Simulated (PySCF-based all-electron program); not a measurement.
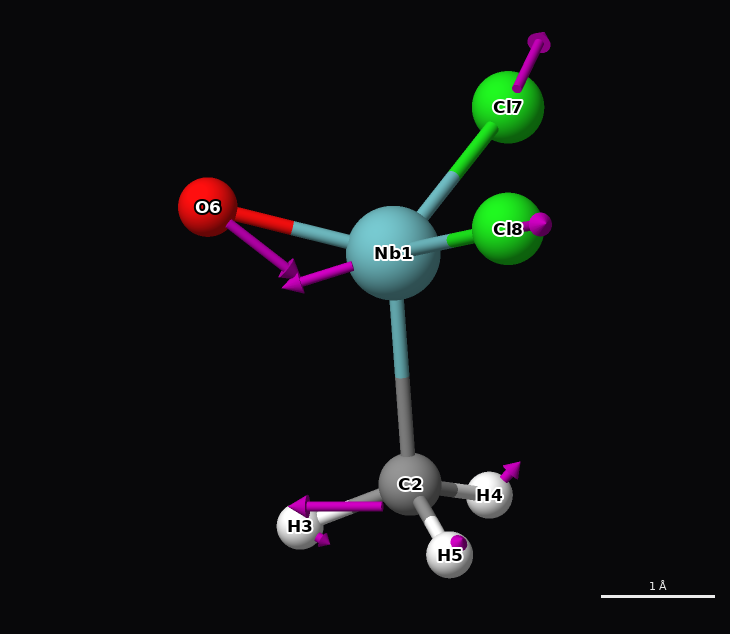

Arrows show the forces on the atoms, 2 Å of arrow for 1 eV/Å; forces under a tenth of the largest aren't drawn. The species is neutral and a spin singlet. Level of theory: PBE, all-electron, scalar-relativistic (Koelling-Harmon), large uncontracted Gaussian sets (PySCF-based all-electron program).

List the force components in the frame of the picture (x right, y up, z towards the viewer), in eV/Å.

```csv
atom,Fx,Fy,Fz
Nb1,−0.32,−0.10,−0.02
C2,−0.42,0.00,−0.10
H3,0.06,−0.03,0.02
H4,0.08,0.08,0.02
H5,0.03,0.03,0.07
O6,0.33,−0.25,−0.07
Cl7,0.12,0.26,−0.36
Cl8,0.13,0.02,0.44
```
